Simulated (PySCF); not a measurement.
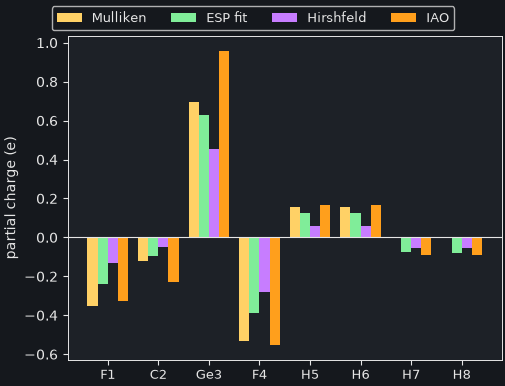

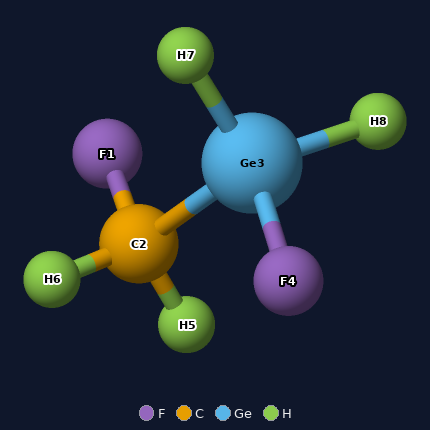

Atomic charges of CH₄F₂Ge, SMILES F[CH2][GeH2][F], singlet by 4 schemes, PBE0/pcSseg-1 (IEF-PCM acetonitrile) with PySCF, at a PBE0-D3(BJ)/def2-SVP geometry (no frequency check).

Which scheme gives the smallest charges overall?

Answer. Hirshfeld: mean absolute charge Hirshfeld 0.14, ESP fit 0.22, Mulliken 0.25, IAO 0.32 e.

Which atom is the most negative in each scheme?

Answer. Mulliken: F4 (−0.53 e); ESP fit: F4 (−0.39 e); Hirshfeld: F4 (−0.28 e); IAO: F4 (−0.55 e).

Caveats: one conformer of a flexible molecule.

Cost: the PBE0/pcSseg-1 NMR shielding run behind this (8 atoms in its input) took 15 s of wall time on one thread of Arm Neoverse N1, with a peak memory of 0.58 GiB. The host was shared with other jobs, which can slow a run.
